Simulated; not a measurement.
# States layer by layer in ZrSi₂N₄ monolayer

The density of states of ZrSi₂N₄ monolayer, projected onto the atoms of each layer (LDA, 42 × 42 k-points in the plane). Symbols along the top name the layers, the dashed line is the valence edge. The brightest or darkest 1 % of values share one colour.

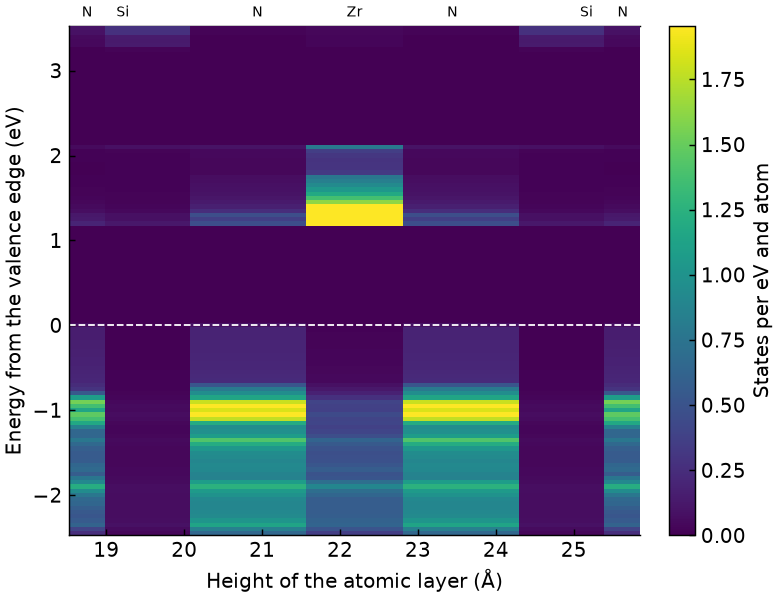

On this mesh of k-points the gap is 1.17 eV, and no layer has states in it. In the top 1 eV of the valence band the N layers at 20.9 and 23.4 Å have the most states per atom (0.51 per eV), in the lowest 1 eV of the conduction band the Zr layer at 22.2 Å (1.46). The sheet is a model: the run doesn't tell whether it can be made.

Values given without a source come from calculations.

Cost of the run (SCF, bands and DOS, LDA, ZrSi2N4, 7 atoms, k-mesh 42×42×1, cutoff 420 eV): 54 s of wall time on 4 threads of Intel Xeon Platinum 8488C (Sapphire Rapids), shared host.
